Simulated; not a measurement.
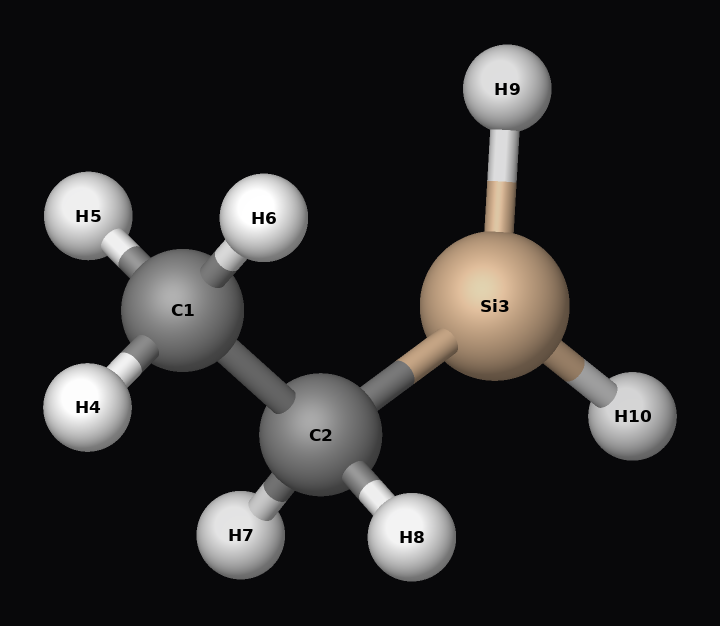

Numbered structure. State: charge +1, singlet. The geometry was computed by an optimisation with PBE0-D4/def2-TZVP. No frequency run is at hand to confirm it as a minimum.

Give these bond angles: C2–C1–H4, C2–C1–H5, C1–C2–Si3, C1–C2–H7, Si3–C2–H7, C2–Si3–H9, C2–Si3–H10.

```
     angle  degrees
  C2–C1–H4    109.3
  C2–C1–H5    111.8
 C1–C2–Si3    117.7
  C1–C2–H7    112.7
 Si3–C2–H7    104.8
 C2–Si3–H9    122.8
C2–Si3–H10    120.6
```

Time and hardware: the PBE0-D4/def2-TZVP run behind this (10 atoms in its input) took 50 s on 2 threads of Arm Neoverse V1. The host was shared, and the program was a development build.
